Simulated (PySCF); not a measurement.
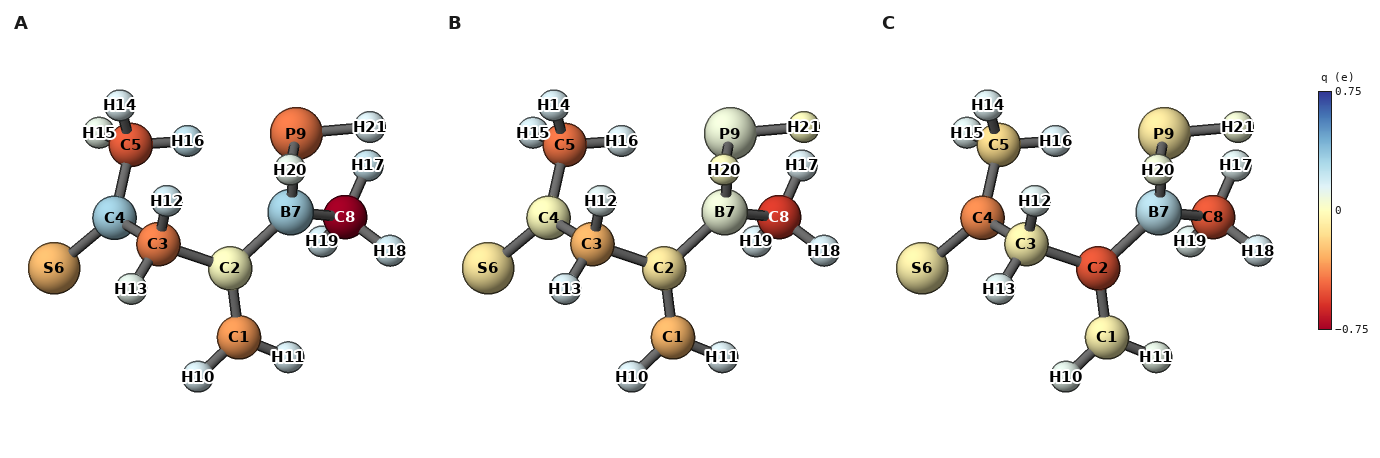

Atomic charges of one calculation by 3 schemes, on one colour scale. The geometry was computed by an optimisation with GFN2-xTB. No frequency run is at hand to confirm it as a minimum. Method: PBE0/pcSseg-1 (PySCF 2.14.0).

The schemes are ESP-fitted, IAO, Mulliken. Which panel shows which?

A ESP-fitted, B IAO, C Mulliken.

List the charges (e), one line for each set of equivalent atoms.

```csv
atom,ESP-fitted,IAO,Mulliken
C1,−0.34,−0.26,−0.05
C2,0.01,−0.10,−0.50
C3,−0.39,−0.27,−0.04
C4,0.31,−0.01,−0.37
C5,−0.48,−0.43,−0.15
S6,−0.25,−0.10,−0.06
B7,0.31,0.07,0.25
C8,−0.75,−0.57,−0.49
P9,−0.41,0.07,−0.09
H10,0.16,0.16,0.12
H11,0.17,0.15,0.11
H12,0.20,0.14,0.14
H13,0.12,0.16,0.14
H14,0.15,0.17,0.14
H15,0.11,0.17,0.14
H16,0.23,0.16,0.16
H17,0.22,0.15,0.14
H18,0.19,0.17,0.15
H19,0.19,0.16,0.13
H20,0.11,0.00,0.06
H21,0.15,0.00,0.06
```

The geometry is semi-empirical. Around B, P such bond lengths and angles can be off by a tenth of an ångström or more and by several degrees, and values that hang on the shape move with them.

The PBE0/pcSseg-1 NMR shielding run behind this (21 atoms in its input) needed 54 s of wall time on one thread of Arm Neoverse V1, with a peak memory of 1.1 GiB. The host was shared with other jobs.
